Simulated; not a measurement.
```yaml
atoms:
  - { symbol: C, position_ang: [-1.5109, 1.4602, -1.9996] }
  - { symbol: C, position_ang: [-1.8115, 0.7133, -1.0364] }
  - { symbol: C, position_ang: [-2.1391, -0.1009, 0.0140] }
  - { symbol: C, position_ang: [-2.4335, -0.8327, 0.9580] }
  - { symbol: C, position_ang: [-2.7813, -1.6984, 2.0768] }
  - { symbol: H, position_ang: [-3.8047, -1.5100, 2.4519] }
  - { symbol: H, position_ang: [-2.1018, -1.5641, 2.9392] }
  - { symbol: H, position_ang: [-2.7385, -2.7705, 1.8081] }
```

Geometry: B3LYP-D3(BJ)/def2-SVPD.

Theory: isolated molecule in a Gaussian basis; Kohn-Sham density functional theory, functional PBE0.

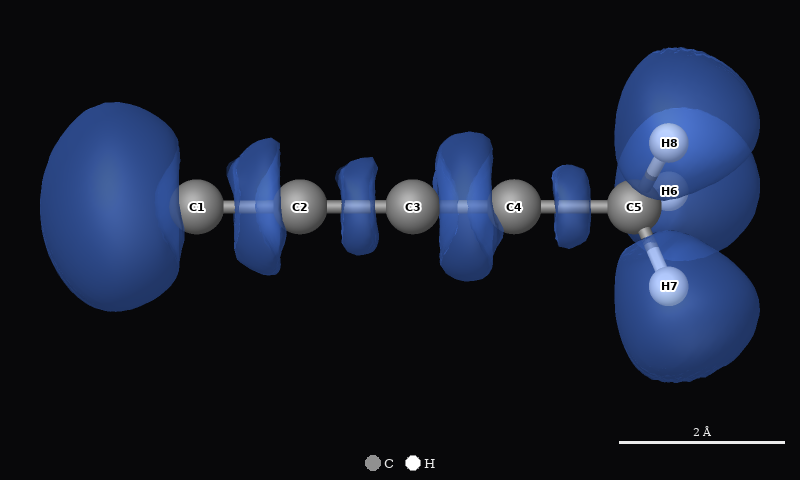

C5H3 (charge −1). Isosurface of the ELF at 0.8 (blue), seen from one side. Core shells and regions of very low density are left out.

> Identify the bonds, lone pairs and shells in this picture.

The ELF exceeds this value in four regions between bonded C–C atoms (shared pairs), three regions around hydrogen nuclei and one lobe on C, pointing away from the bonds (lone pairs). Profiles from the grid: C–C (1.23 Å): the ELF peaks at about 0.85 between the atoms; a short, multiple covalent bond. C–H (1.11 Å): the ELF climbs to about 1 towards the hydrogen, as it does in any bond to H: an ordinary covalent bond to hydrogen.

The run behind this (8 atoms in its input) took 4.8 s of wall time on 2 threads of Arm Neoverse V2. Command: `dft run input.yaml --threads 2 --pin off --max-ram 4350MiB --events-out events.jsonl --progress --plain --runs-dir runs`. The host was shared, and the program was a development build.
